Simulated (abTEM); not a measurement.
# Atom columns of BiPd along [100]: a STEM simulation

BiPd (space group P6₃/mmc, No. 194), with a = 3.531 Å and c = 8.366 Å. Multislice simulation (abTEM) with 200 keV electrons focused to a probe of 18 mrad half-angle, through 42 Å of crystal along [100], averaged over 2 snapshots of vibrating atoms. The potential is that of free atoms plus the change by bonding from a density by PBE in GPAW (a 450 eV cutoff and 8 × 8 × 3 k-points). The annular bright-field detector collects from 9 to 18 mrad. Columns that are equal by symmetry are averaged. Symbols in the lower left quarter mark the atom columns.

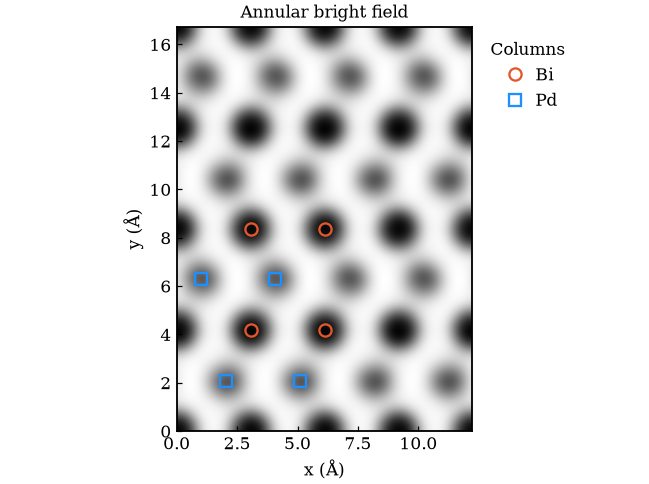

In the annular bright field atoms are dark: the Bi column lies about 56 % under the open gap and Pd about 39 %.

Run time: 31 s on 1 thread of Arm Neoverse N1, shared host (abTEM, STEM image, BiPd).
